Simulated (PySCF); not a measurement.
**C2H6AlAs: core binding energies at several levels of theory**

Aim: compute the core binding energies of C2H6AlAs (`C#[C][AlH2-][AsH3+]`) at several levels, and see how far they spread and what each costs.

The runs use PySCF 2.14.0, with density-fitted response routines of our own; the level of theory stands in each step. All values are computed, except where a source is named. Atoms are numbered from 0 throughout.

## (1) The molecule as given

10 atoms, charge 0, multiplicity 1; geometry from: GFN2-xTB. The atoms were then displaced at random by about 0.01 Å, so the start is not that level's minimum.

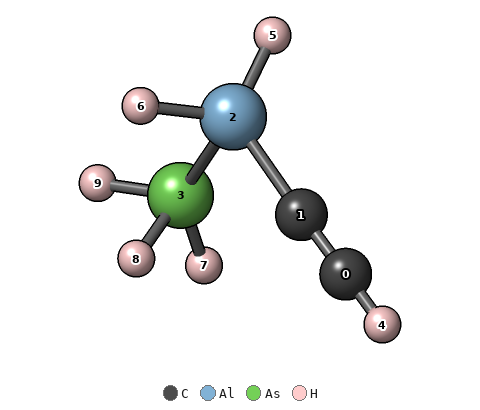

As it starts; carbon dark grey, aluminium light blue, arsenic green, hydrogen pink, atoms numbered.

## (2) Geometry optimisation at PBE0-D3(BJ)/def2-SVP

The job: settings as JSON, then the geometry in Å.

```
{"job": {"xc": "PBE0", "basis": "def2-SVP", "d3": "d3bj", "grid": 1, "shake": 0.01, "kind": "geom"}, "charge": 0, "multiplicity": 1}
C      1.732410    -2.110970     0.276150
C      1.406070    -0.939930     0.021930
Al     1.005000     0.942240    -0.380230
As    -1.541400     0.521570    -0.269660
H      1.967430    -3.093420     0.477900
H      1.140500     1.554570    -1.806120
H      0.963130     1.987830     0.798060
H     -2.581730    -0.559540    -0.430040
H     -1.393610     0.176760     1.189070
H     -2.647370     1.499950     0.101890
```

Run with:

```console
$ OMP_NUM_THREADS=1 python probes_run.py task.json out
```

One launch serves the whole session: the jobs run in the order shown.

Output:

```text
step   0  E = -2557.13245016  max force = 0.074352
step   1  E = -2557.14059542  max force = 0.018260
step   2  E = -2557.14338608  max force = 0.013883
step   3  E = -2557.14603138  max force = 0.012702
step   4  E = -2557.14690319  max force = 0.005884
step   5  E = -2557.14774544  max force = 0.001889
step   6  E = -2557.14832041  max force = 0.003378
step   7  E = -2557.14846360  max force = 0.003361
step   8  E = -2557.14859677  max force = 0.000941
step   9  E = -2557.14860886  max force = 0.000492
step  10  E = -2557.14861624  max force = 0.000212
optimisation converged
```

Run time: 46 s. Hardware: 1 thread of Arm Neoverse V1, shared host; peak memory 0.45 GiB.

The steps of the relaxation:

| step | energy from step 0 (eV) | largest force component (eV/Å) |
| --- | --- | --- |
| 0 | 0.0000 | 3.8233 |
| 1 | -0.2216 | 0.9390 |
| 2 | -0.2976 | 0.7139 |
| 3 | -0.3696 | 0.6532 |
| 4 | -0.3933 | 0.3026 |
| 5 | -0.4162 | 0.0971 |
| 6 | -0.4319 | 0.1737 |
| 7 | -0.4357 | 0.1728 |
| 8 | -0.4394 | 0.0484 |
| 9 | -0.4397 | 0.0253 |
| 10 | -0.4399 | 0.0109 |

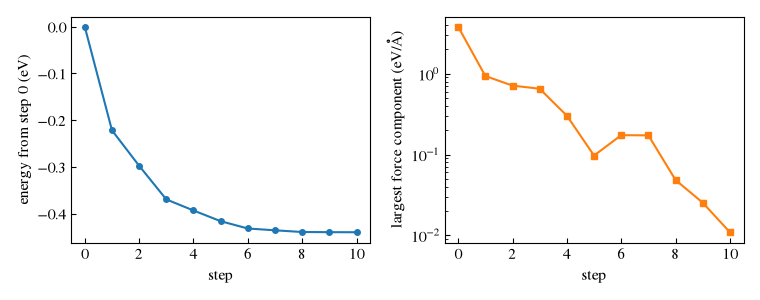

Energy and force, step by step.

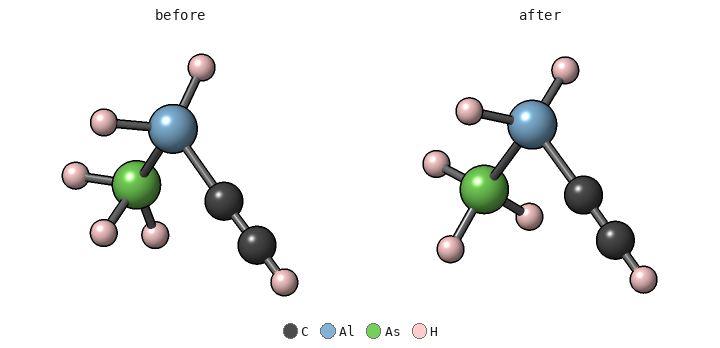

Before and after, at one scale.

Close pairs (by a distance rule), those that changed most:

| bond | before (Å) | after (Å) | change (Å) |
| --- | --- | --- | --- |
| C0–H4 | 1.030 | 1.076 | +0.046 |
| Al2–As3 | 2.583 | 2.628 | +0.045 |
| Al2–H5 | 1.558 | 1.594 | +0.036 |
| C1–Al2 | 1.966 | 1.940 | -0.026 |
| C0–C1 | 1.242 | 1.223 | -0.019 |
| Al2–H6 | 1.576 | 1.594 | +0.018 |
| As3–H9 | 1.523 | 1.512 | -0.011 |
| As3–H8 | 1.506 | 1.509 | +0.003 |

The end geometry stands in the next job.

| at the end point | value |
| --- | --- |
| point group (found at 0.08 Å tolerance) | Cs |
| rotational constants (GHz, main isotopes) | 5.563, 1.624, 1.299 |
| dipole moment (D) | 4.09 |

## (3) Core holes by ΔSCF: SCAN, X2C

The job: settings as JSON, then the geometry in Å.

```
{"job": {"kind": "xps"}, "charge": 0, "multiplicity": 1}
C      1.686456    -2.072265     0.250157
C      1.447266    -0.898712     0.004675
Al     1.021251     0.954377    -0.378088
As    -1.533300     0.546220     0.084077
H      1.910526    -3.102887     0.463533
H      0.929004     1.394083    -1.907155
H      1.308780     2.030854     0.761757
H     -2.225838    -0.515761    -0.733934
H     -1.898344     0.026224     1.452843
H     -2.595469     1.616776    -0.018925
```

Level: delta-SCF UKS SCAN, pcX-2 on the ionised atom, pcseg-1 elsewhere, spin-free X2C.

Output:

```text
ground state, core basis on atom 0 (C), 134 functions
  cycle   1  E = -2577.88887010  |g| = 4.60e-01
  cycle   2  E = -2577.80944429  |g| = 6.70e-01
  cycle   3  E = -2577.93365152  |g| = 2.58e-01
  cycle   4  E = -2577.95140646  |g| = 5.16e-02
  cycle   5  E = -2577.95217515  |g| = 9.66e-03
  cycle   6  E = -2577.95220960  |g| = 2.61e-03
  cycle   7  E = -2577.95221296  |g| = 8.07e-04
  cycle   8  E = -2577.95221234  |g| = 1.15e-04
  E(ground) = -2577.88802435 Eh
hole in C 1s of atom 0
  cycle   1  E = -2566.71876385  |g| = 1.50e+00
  cycle   2  E = -2563.53667183  |g| = 2.46e+00
  cycle   3  E = -2567.02308129  |g| = 6.00e-01
  cycle   4  E = -2567.07292677  |g| = 6.91e-01
  cycle   5  E = -2567.27030275  |g| = 2.47e-01
  cycle   6  E = -2567.30069642  |g| = 3.72e-02
  cycle   7  E = -2567.30186912  |g| = 1.55e-02
  cycle   8  E = -2567.30224844  |g| = 8.40e-03
  cycle   9  E = -2567.30242447  |g| = 5.57e-03
  cycle  10  E = -2567.30250748  |g| = 2.65e-03
  cycle  11  E = -2567.30252402  |g| = 1.06e-03
  cycle  12  E = -2567.30252423  |g| = 5.50e-04
  cycle  13  E = -2567.30252631  |g| = 2.88e-04
  E(ion) = -2567.23760117 Eh   <S^2> = 0.8481   hole on atom = 1.000   binding energy = 289.813 eV
ground state, core basis on atom 1 (C), 134 functions
  cycle   1  E = -2577.95318192  |g| = 6.70e-02
  cycle   2  E = -2577.95061010  |g| = 1.04e-01
  cycle   3  E = -2577.95289324  |g| = 4.79e-02
  cycle   4  E = -2577.95352376  |g| = 3.78e-03
  cycle   5  E = -2577.95353218  |g| = 6.10e-04
  cycle   6  E = -2577.95353398  |g| = 1.11e-04
  E(ground) = -2577.88906696 Eh
hole in C 1s of atom 1
  cycle   1  E = -2566.73863806  |g| = 1.50e+00
  cycle   2  E = -2565.35207216  |g| = 2.05e+00
  cycle   3  E = -2567.19227850  |g| = 4.82e-01
  cycle   4  E = -2567.27498078  |g| = 2.87e-01
  cycle   5  E = -2567.29921941  |g| = 1.65e-01
  cycle   6  E = -2567.31588333  |g| = 2.83e-02
  cycle   7  E = -2567.31680273  |g| = 1.40e-02
  cycle   8  E = -2567.31731021  |g| = 9.21e-03
  cycle   9  E = -2567.31765687  |g| = 5.32e-03
  cycle  10  E = -2567.31771094  |g| = 2.78e-03
  cycle  11  E = -2567.31772173  |g| = 1.14e-03
  cycle  12  E = -2567.31772390  |g| = 3.37e-04
  E(ion) = -2567.25210317 Eh   <S^2> = 0.8763   hole on atom = 1.000   binding energy = 289.447 eV
ground state, core basis on atom 2 (Al), 145 functions
  cycle   1  E = -2578.01885702  |g| = 2.42e-01
  cycle   2  E = -2578.01750552  |g| = 8.44e-02
  cycle   3  E = -2578.00930769  |g| = 1.88e-01
  cycle   4  E = -2578.01917472  |g| = 1.66e-02
  cycle   5  E = -2578.01921770  |g| = 9.79e-04
  cycle   6  E = -2578.01921624  |g| = 3.41e-04
  E(ground) = -2577.91737740 Eh
hole in Al 1s of atom 2
  cycle   1  E = -2519.45221931  |g| = 3.97e+00
  cycle   2  E = -2519.50224734  |g| = 2.03e+00
  cycle   3  E = -2519.70274965  |g| = 1.09e+00
  cycle   4  E = -2520.20734304  |g| = 6.69e-01
  cycle   5  E = -2520.44343353  |g| = 1.81e-01
  cycle   6  E = -2520.46277372  |g| = 4.48e-02
  cycle   7  E = -2520.46399779  |g| = 1.51e-02
  cycle   8  E = -2520.46416786  |g| = 3.77e-03
  cycle   9  E = -2520.46418011  |g| = 9.76e-04
  cycle  10  E = -2520.46417985  |g| = 4.14e-04
  E(ion) = -2520.36630817 Eh   <S^2> = 0.7522   hole on atom = 1.000   binding energy = 1566.044 eV
hole in Al 2p of atom 2
  cycle   1  E = -2574.78918416  |g| = 1.07e+00
  cycle   2  E = -2574.57299738  |g| = 1.05e+00
  cycle   3  E = -2574.81974213  |g| = 6.59e-01
  cycle   4  E = -2575.06113803  |g| = 1.72e-01
  cycle   5  E = -2575.07388110  |g| = 7.20e-02
  cycle   6  E = -2575.07695036  |g| = 1.82e-02
  cycle   7  E = -2575.07717335  |g| = 5.91e-03
  cycle   8  E = -2575.07720186  |g| = 1.31e-03
  cycle   9  E = -2575.07720132  |g| = 3.39e-04
  E(ion) = -2574.98236796 Eh   <S^2> = 0.7521   hole on atom = 1.003   binding energy = 79.866 eV
  2p3/2 = 79.462 eV   2p1/2 = 79.987 eV
```

It took 17 s on 1 thread of Arm Neoverse V1, shared host; peak memory 0.5 GiB.

Binding energies by hole, beside the orbital energy of the ground state; the difference holds orbital relaxation and, for a density functional, its self-interaction error:

| hole | stands for | environment | ΔSCF (eV; 2p as the shell's mean) | −ε (eV) | ⟨S²⟩ |
| --- | --- | --- | --- | --- | --- |
| C1s on C0 | C0 | terminal alkyne carbon | 289.81 | 273.3 | 0.848 |
| C1s on C1 | C1 | alkyne carbon | 289.45 (doubtful) | 272.8 | 0.876 |
| Al1s on Al2 | Al2 | aluminium bonded to C, As, 2 H | 1566.04 | 1517.6 | 0.752 |
| Al2p on Al2 | Al2 | aluminium bonded to C, As, 2 H | 79.64 | 70.1 | 0.752 |

Doubtful: the ion did not converge, its hole moved, or its ⟨S²⟩ is well above 0.75.

With the spin-orbit splitting: Al2 2p3/2 79.46, 2p1/2 79.99 eV. The table gives each 2p level as the mean over the whole 2p shell (two parts 2p3/2, one part 2p1/2), which differs a little from the single hole in the log.

## (4) Core holes by ΔSCF: B3LYP, X2C

Same as in step 3 but for these lines:

```diff
@@ -1,2 +1,2 @@
-{"job": {"kind": "xps"}, "charge": 0, "multiplicity": 1}
+{"job": {"kind": "xps", "xc": "B3LYP"}, "charge": 0, "multiplicity": 1}
 C      1.686456    -2.072265     0.250157
```

With the program's defaults for keys left out, this is: delta-SCF UKS B3LYP, pcX-2 on the ionised atom, pcseg-1 elsewhere, spin-free X2C.

Output:

```text
ground state, core basis on atom 0 (C), 134 functions
  cycle   1  E = -2577.77251317  |g| = 3.98e-01
  cycle   2  E = -2577.74487552  |g| = 5.02e-01
  cycle   3  E = -2577.81364165  |g| = 1.64e-01
  cycle   4  E = -2577.82021157  |g| = 4.09e-02
  cycle   5  E = -2577.82066496  |g| = 5.77e-03
  cycle   6  E = -2577.82067905  |g| = 1.37e-03
  cycle   7  E = -2577.82067762  |g| = 2.05e-04
  E(ground) = -2577.82404644 Eh
hole in C 1s of atom 0
  cycle   1  E = -2566.59098018  |g| = 1.51e+00
  cycle   2  E = -2564.78010468  |g| = 2.22e+00
  cycle   3  E = -2567.06050594  |g| = 3.66e-01
  cycle   4  E = -2567.12969355  |g| = 2.31e-01
  cycle   5  E = -2567.15101926  |g| = 1.66e-01
  cycle   6  E = -2567.16355543  |g| = 1.51e-02
  cycle   7  E = -2567.16376360  |g| = 6.60e-03
  cycle   8  E = -2567.16382958  |g| = 2.89e-03
  cycle   9  E = -2567.16386050  |g| = 1.72e-03
  cycle  10  E = -2567.16386747  |g| = 3.62e-04
  E(ion) = -2567.16727420 Eh   <S^2> = 0.7838   hole on atom = 1.000   binding energy = 289.986 eV
ground state, core basis on atom 1 (C), 134 functions
  cycle   1  E = -2577.82134307  |g| = 4.56e-02
  cycle   2  E = -2577.82084686  |g| = 4.87e-02
  cycle   3  E = -2577.82117734  |g| = 3.33e-02
  cycle   4  E = -2577.82145865  |g| = 4.09e-03
  cycle   5  E = -2577.82146515  |g| = 1.55e-04
  E(ground) = -2577.82501218 Eh
hole in C 1s of atom 1
  cycle   1  E = -2566.61123704  |g| = 1.51e+00
  cycle   2  E = -2565.65581953  |g| = 1.96e+00
  cycle   3  E = -2566.93326838  |g| = 7.37e-01
  cycle   4  E = -2567.13330962  |g| = 2.87e-01
  cycle   5  E = -2567.17727708  |g| = 3.81e-02
  cycle   6  E = -2567.17831544  |g| = 9.82e-03
  cycle   7  E = -2567.17844556  |g| = 4.64e-03
  cycle   8  E = -2567.17851434  |g| = 2.91e-03
  cycle   9  E = -2567.17855243  |g| = 8.29e-04
  cycle  10  E = -2567.17855424  |g| = 3.10e-04
  E(ion) = -2567.18195550 Eh   <S^2> = 0.7891   hole on atom = 1.000   binding energy = 289.612 eV
ground state, core basis on atom 2 (Al), 145 functions
  cycle   1  E = -2577.86064810  |g| = 1.37e-01
  cycle   2  E = -2577.86071402  |g| = 3.15e-02
  cycle   3  E = -2577.86066856  |g| = 2.62e-02
  cycle   4  E = -2577.86073365  |g| = 1.74e-02
  cycle   5  E = -2577.86081352  |g| = 9.65e-04
  cycle   6  E = -2577.86081285  |g| = 9.86e-05
  E(ground) = -2577.86371347 Eh
hole in Al 1s of atom 2
  cycle   1  E = -2519.32137065  |g| = 4.02e+00
  cycle   2  E = -2519.55740182  |g| = 1.95e+00
  cycle   3  E = -2519.90794204  |g| = 8.61e-01
  cycle   4  E = -2520.15137275  |g| = 5.98e-01
  cycle   5  E = -2520.33941017  |g| = 1.20e-01
  cycle   6  E = -2520.34751142  |g| = 2.96e-02
  cycle   7  E = -2520.34803782  |g| = 7.73e-03
  cycle   8  E = -2520.34808193  |g| = 1.05e-03
  cycle   9  E = -2520.34808223  |g| = 2.21e-04
  E(ion) = -2520.35096003 Eh   <S^2> = 0.7518   hole on atom = 1.000   binding energy = 1565.002 eV
hole in Al 2p of atom 2
  cycle   1  E = -2574.63817926  |g| = 1.08e+00
  cycle   2  E = -2574.55804038  |g| = 9.38e-01
  cycle   3  E = -2574.78794996  |g| = 4.94e-01
  cycle   4  E = -2574.91493623  |g| = 1.29e-01
  cycle   5  E = -2574.92247353  |g| = 4.35e-02
  cycle   6  E = -2574.92362324  |g| = 9.04e-03
  cycle   7  E = -2574.92368266  |g| = 9.53e-04
  cycle   8  E = -2574.92368340  |g| = 3.16e-04
  E(ion) = -2574.92654941 Eh   <S^2> = 0.7521   hole on atom = 1.003   binding energy = 79.924 eV
  2p3/2 = 79.660 eV   2p1/2 = 80.105 eV
```

Wall time 23 s (1 thread of Arm Neoverse V1, shared host); peak memory 0.6 GiB.

The holes in one table. −ε is the ground-state orbital energy:

| hole | stands for | environment | ΔSCF (eV; 2p as the shell's mean) | −ε (eV) | ⟨S²⟩ |
| --- | --- | --- | --- | --- | --- |
| C1s on C0 | C0 | terminal alkyne carbon | 289.99 | 276.7 | 0.784 |
| C1s on C1 | C1 | alkyne carbon | 289.61 | 276.1 | 0.789 |
| Al1s on Al2 | Al2 | aluminium bonded to C, As, 2 H | 1565.00 | 1526.7 | 0.752 |
| Al2p on Al2 | Al2 | aluminium bonded to C, As, 2 H | 79.81 | 72.3 | 0.752 |

With the spin-orbit splitting: Al2 2p3/2 79.66, 2p1/2 80.10 eV. The table gives each 2p level as the mean over the whole 2p shell (two parts 2p3/2, one part 2p1/2), which differs a little from the single hole in the log.

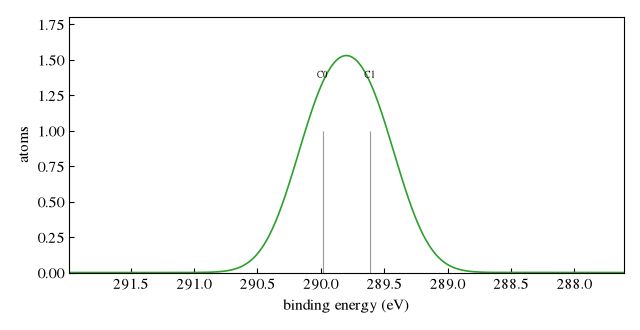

The C1s photoelectron lines, weighted by the number of atoms. Lines are broadened to a width of 0.60 eV (Gaussian).

## (5) Core holes by ΔSCF: PBE0, X2C

Same as in step 4 but for these lines:

```diff
@@ -1,2 +1,2 @@
-{"job": {"kind": "xps", "xc": "B3LYP"}, "charge": 0, "multiplicity": 1}
+{"job": {"kind": "xps", "xc": "PBE0"}, "charge": 0, "multiplicity": 1}
 C      1.686456    -2.072265     0.250157
```

Level: delta-SCF UKS PBE0, pcX-2 on the ionised atom, pcseg-1 elsewhere, spin-free X2C.

Output:

```text
ground state, core basis on atom 0 (C), 134 functions
  cycle   1  E = -2577.20358484  |g| = 3.68e-01
  cycle   2  E = -2577.19061769  |g| = 4.29e-01
  cycle   3  E = -2577.23971083  |g| = 1.49e-01
  cycle   4  E = -2577.24516590  |g| = 3.42e-02
  cycle   5  E = -2577.24548070  |g| = 4.55e-03
  cycle   6  E = -2577.24549175  |g| = 1.12e-03
  cycle   7  E = -2577.24549176  |g| = 1.82e-04
  E(ground) = -2577.24841001 Eh
hole in C 1s of atom 0
  cycle   1  E = -2566.03545512  |g| = 1.51e+00
  cycle   2  E = -2564.74715133  |g| = 2.00e+00
  cycle   3  E = -2566.51901799  |g| = 3.68e-01
  cycle   4  E = -2566.59807368  |g| = 1.33e-01
  cycle   5  E = -2566.60808734  |g| = 3.88e-02
  cycle   6  E = -2566.60898484  |g| = 2.06e-02
  cycle   7  E = -2566.60925292  |g| = 6.75e-03
  cycle   8  E = -2566.60937015  |g| = 3.88e-03
  cycle   9  E = -2566.60943945  |g| = 1.97e-03
  cycle  10  E = -2566.60944923  |g| = 3.55e-04
  E(ion) = -2566.61239322 Eh   <S^2> = 0.8013   hole on atom = 1.000   binding energy = 289.421 eV
ground state, core basis on atom 1 (C), 134 functions
  cycle   1  E = -2577.24655461  |g| = 6.15e-02
  cycle   2  E = -2577.24602698  |g| = 5.04e-02
  cycle   3  E = -2577.24612643  |g| = 4.65e-02
  cycle   4  E = -2577.24668755  |g| = 1.37e-03
  cycle   5  E = -2577.24669110  |g| = 1.17e-04
  E(ground) = -2577.24972985 Eh
hole in C 1s of atom 1
  cycle   1  E = -2566.05391587  |g| = 1.51e+00
  cycle   2  E = -2565.26288673  |g| = 1.85e+00
  cycle   3  E = -2566.39523900  |g| = 7.09e-01
  cycle   4  E = -2566.59056181  |g| = 2.43e-01
  cycle   5  E = -2566.62218257  |g| = 2.93e-02
  cycle   6  E = -2566.62291006  |g| = 9.45e-03
  cycle   7  E = -2566.62310156  |g| = 5.87e-03
  cycle   8  E = -2566.62325625  |g| = 3.49e-03
  cycle   9  E = -2566.62331991  |g| = 9.85e-04
  cycle  10  E = -2566.62332199  |g| = 3.11e-04
  E(ion) = -2566.62622805 Eh   <S^2> = 0.8124   hole on atom = 1.000   binding energy = 289.080 eV
ground state, core basis on atom 2 (Al), 145 functions
  cycle   1  E = -2577.28535276  |g| = 1.77e-01
  cycle   2  E = -2577.28537632  |g| = 2.53e-02
  cycle   3  E = -2577.28522507  |g| = 3.25e-02
  cycle   4  E = -2577.28544267  |g| = 1.21e-02
  cycle   5  E = -2577.28548459  |g| = 9.21e-04
  cycle   6  E = -2577.28548131  |g| = 6.60e-05
  E(ground) = -2577.28804151 Eh
hole in Al 1s of atom 2
  cycle   1  E = -2518.77784054  |g| = 4.02e+00
  cycle   2  E = -2519.15680388  |g| = 1.81e+00
  cycle   3  E = -2519.47435087  |g| = 7.54e-01
  cycle   4  E = -2519.65914416  |g| = 5.19e-01
  cycle   5  E = -2519.80046187  |g| = 9.05e-02
  cycle   6  E = -2519.80519158  |g| = 2.09e-02
  cycle   7  E = -2519.80545249  |g| = 5.34e-03
  cycle   8  E = -2519.80547435  |g| = 7.21e-04
  cycle   9  E = -2519.80547448  |g| = 1.71e-04
  E(ion) = -2519.80801860 Eh   <S^2> = 0.7519   hole on atom = 1.000   binding energy = 1564.111 eV
hole in Al 2p of atom 2
  cycle   1  E = -2574.07644009  |g| = 1.08e+00
  cycle   2  E = -2574.06268045  |g| = 8.57e-01
  cycle   3  E = -2574.25457301  |g| = 4.41e-01
  cycle   4  E = -2574.35537840  |g| = 1.09e-01
  cycle   5  E = -2574.36081518  |g| = 3.47e-02
  cycle   6  E = -2574.36155672  |g| = 6.68e-03
  cycle   7  E = -2574.36158993  |g| = 7.90e-04
  cycle   8  E = -2574.36159023  |g| = 2.93e-04
  E(ion) = -2574.36411976 Eh   <S^2> = 0.7528   hole on atom = 1.003   binding energy = 79.564 eV
  2p3/2 = 79.304 eV   2p1/2 = 79.745 eV
```

It took 22 s on 1 thread of Arm Neoverse V1, shared host; peak memory 0.6 GiB.

The holes in one table. −ε is the ground-state orbital energy:

| hole | stands for | environment | ΔSCF (eV; 2p as the shell's mean) | −ε (eV) | ⟨S²⟩ |
| --- | --- | --- | --- | --- | --- |
| C1s on C0 | C0 | terminal alkyne carbon | 289.42 | 278.1 | 0.801 |
| C1s on C1 | C1 | alkyne carbon | 289.08 | 277.6 | 0.812 |
| Al1s on Al2 | Al2 | aluminium bonded to C, As, 2 H | 1564.11 | 1530.1 | 0.752 |
| Al2p on Al2 | Al2 | aluminium bonded to C, As, 2 H | 79.45 | 73.0 | 0.753 |

With the spin-orbit splitting: Al2 2p3/2 79.30, 2p1/2 79.75 eV. The table gives each 2p level as the mean over the whole 2p shell (two parts 2p3/2, one part 2p1/2), which differs a little from the single hole in the log.

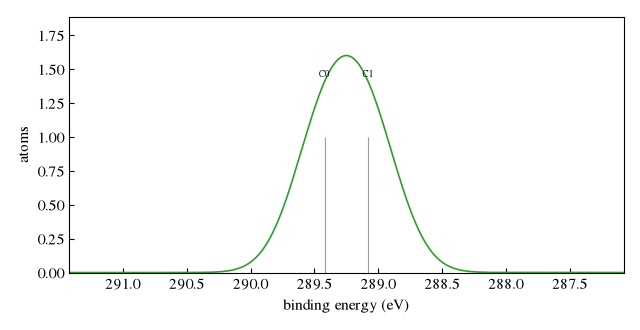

The C1s photoelectron lines, weighted by the number of atoms. Lines are broadened to a width of 0.60 eV (Gaussian).

(Continued in part 2 of 3.)
